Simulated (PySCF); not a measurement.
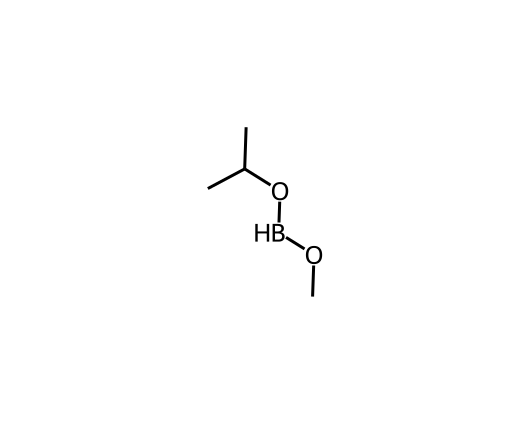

Question: Write the SMILES.

Answer: COBOC(C)C

Question: Give the formula, hydrogens included.

Answer: C4H11BO2.

The parts below concern this one geometry. Atoms keep their numbers from picture to picture. The computed structure is the end point of a GFN2-xTB optimisation. No frequency run is at hand to confirm it as a minimum.

**Geometry**

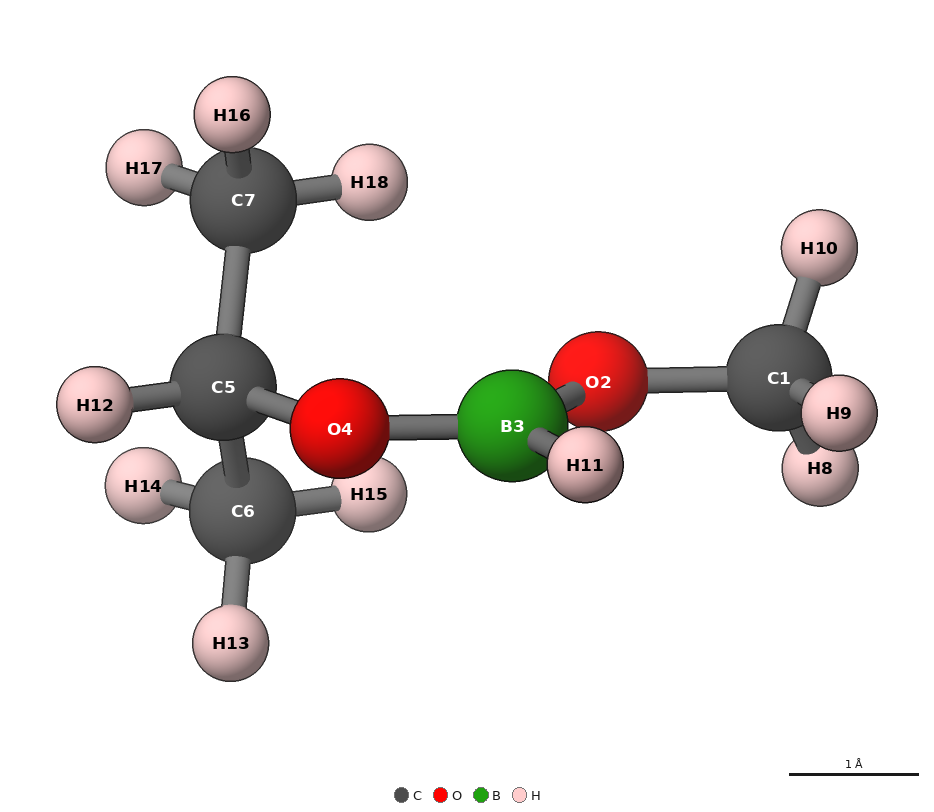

Atoms carry their numbers in the input. No frequency run is at hand to confirm it as a minimum.

Estimate the angles C1–O2–B3, O2–C1–H9, O2–B3–O4, B3–O4–C5, O4–B3–H11, O4–C5–C6, O4–C5–H12, C5–C6–H13, C5–C6–H14, C5–C6–H15, C6–C5–C7, C6–C5–H12.

```json
{"angle": "C1–O2–B3", "degrees": "123.2"}
{"angle": "O2–C1–H9", "degrees": "111.7"}
{"angle": "O2–B3–O4", "degrees": "122.8"}
{"angle": "B3–O4–C5", "degrees": "126.4"}
{"angle": "O4–B3–H11", "degrees": "115.4"}
{"angle": "O4–C5–C6", "degrees": "111.3"}
{"angle": "O4–C5–H12", "degrees": "104.4"}
{"angle": "C5–C6–H13", "degrees": "110.0"}
{"angle": "C5–C6–H14", "degrees": "110.0"}
{"angle": "C5–C6–H15", "degrees": "109.6"}
{"angle": "C6–C5–C7", "degrees": "111.2"}
{"angle": "C6–C5–H12", "degrees": "109.2"}
```

**NMR shielding**

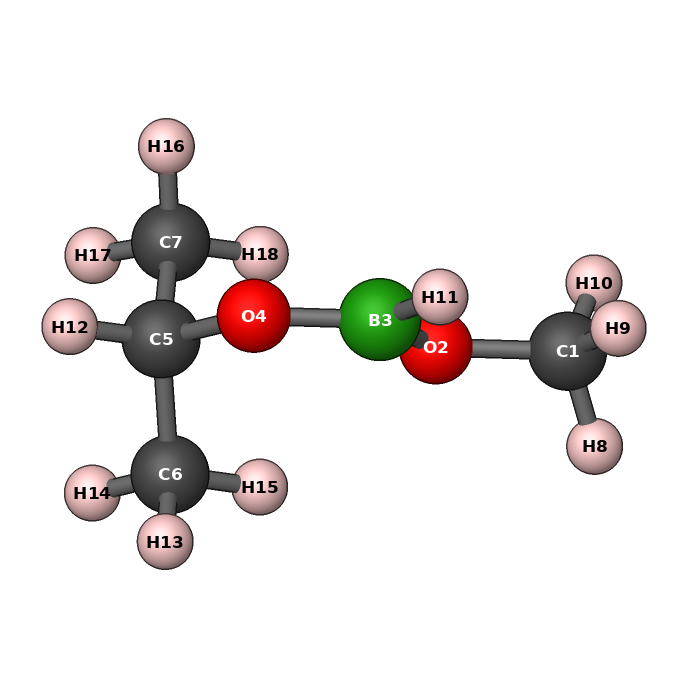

No frequency run is at hand to confirm it as a minimum. Properties computed with GIAO PBE0/pcSseg-1 NMR shielding, non-relativistic, gas phase (PySCF 2.14.0). Principal shieldings σ11 ≤ σ22 ≤ σ33, span Ω = σ33 − σ11, skew κ = 3(σiso − σ22)/Ω.

Give the shielding tensors of the B atoms.

```csv
atom,σ11,σ22,σ33,σiso,Ω,κ
B3,63.7,80.2,83.0,75.6,19.2,−0.71
```

Shieldings and span in ppm.

**Polarisability**

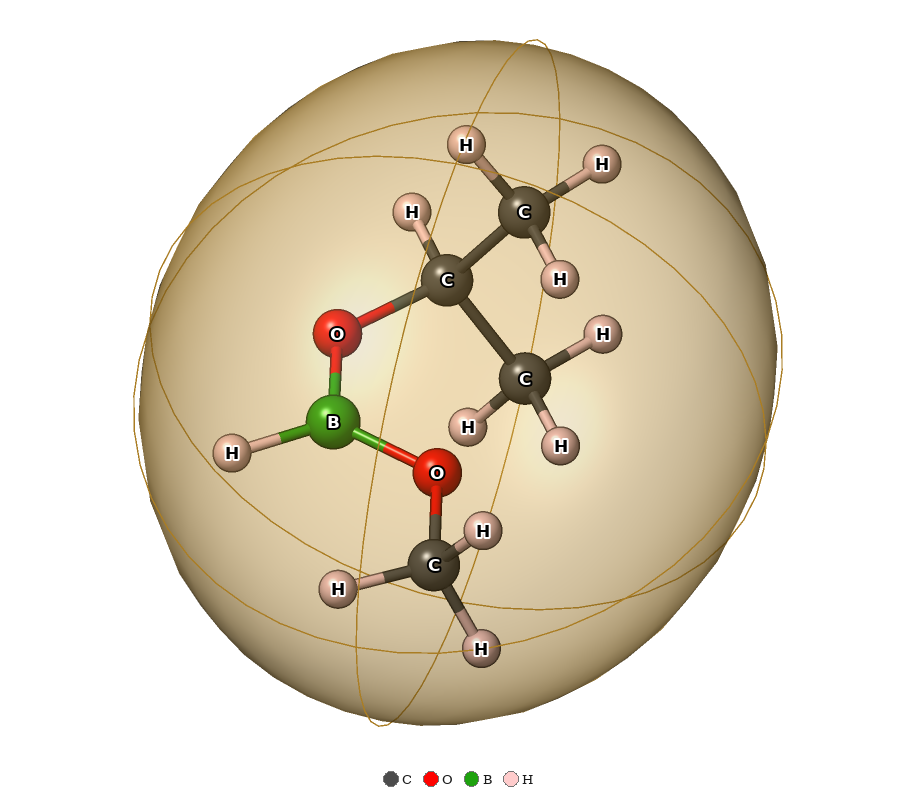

The ellipsoid shows the static dipole polarisability: its half-axes are proportional to the principal values. No frequency run is at hand to confirm it as a minimum. Computed with PBE0/def2-SVPD (PySCF 2.14.0).

Question: How large and how anisotropic is the polarisability?

Answer: Principal values 65.3, 67.5, 81.9 bohr³; mean 71.5 bohr³ (10.60 Å³); anisotropy 15.6 bohr³, so the longest axis is 1.25 times the shortest.

**Excitation**

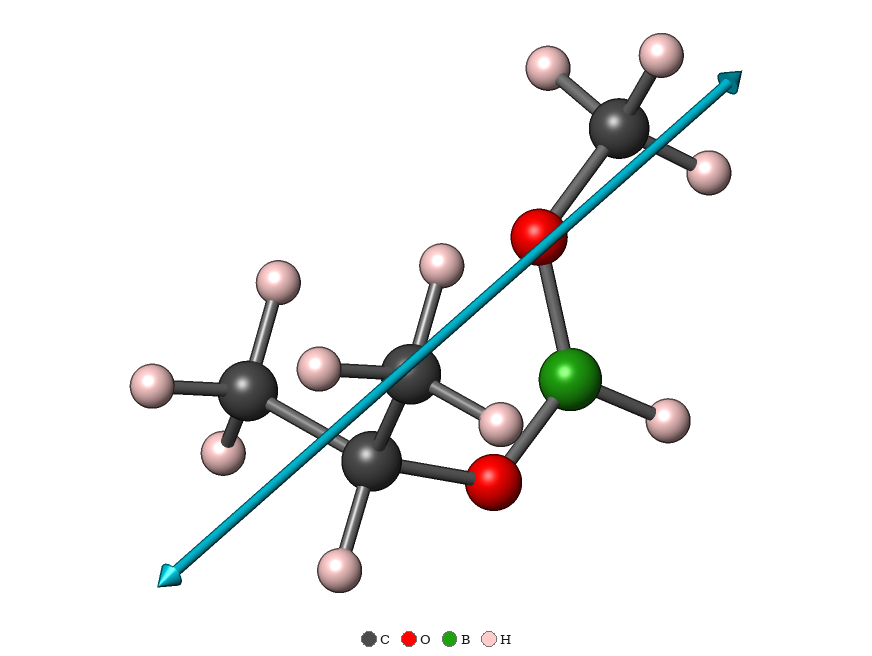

The double arrow shows the direction of the transition dipole to excited singlet state 3 (its length means nothing). No frequency run is at hand to confirm it as a minimum. Method: TDDFT PBE0/def2-SVPD, vertical, gas phase, core orbitals frozen in the response (PySCF 2.14.0).

Question: Where does the transition lie, and how strong is it?

Answer: 8.01 eV (155 nm), oscillator strength 0.14, mainly HOMO → LUMO+1 (weight 0.89); transition dipole 2.14 D.

**Quadrupole coupling**

No frequency run is at hand to confirm it as a minimum. Electric field gradients from the ground-state density, PBE0/pcSseg-1 (PySCF 2.14.0), non-relativistic apart from any core potentials.

Give the largest field-gradient component, the quadrupole coupling constant and the asymmetry for 17O at O2 (Q = −25.6 mb), 11B at B3 (Q = 40.59 mb), 17O at O4 (Q = −25.6 mb), 2H at H8 (Q = 2.86 mb), 2H at H9 (Q = 2.86 mb), 2H at H11 (Q = 2.86 mb), 2H at H12 (Q = 2.86 mb).

```csv
atom,V_zz (a.u.),e²qQ/h (MHz),η
O2,1.615,−9.71,0.01
B3,0.338,3.23,0.36
O4,1.529,−9.20,0.07
H8,0.296,0.199,0.07
H9,0.293,0.197,0.09
H11,0.229,0.154,0.01
H12,0.280,0.188,0.05
```

The geometry is semi-empirical. Around B such bond lengths and angles can be off by a tenth of an ångström or more and by several degrees, and values that hang on the shape move with them.

Wall times with 18 atoms in the input: PBE0/pcSseg-1 NMR shielding, 19 s; TDDFT PBE0/def2-SVPD, 30 s. They ran on one thread of AMD EPYC 7R43. The times give a sense of scale, and aren't a controlled comparison. The hosts were shared with other jobs.
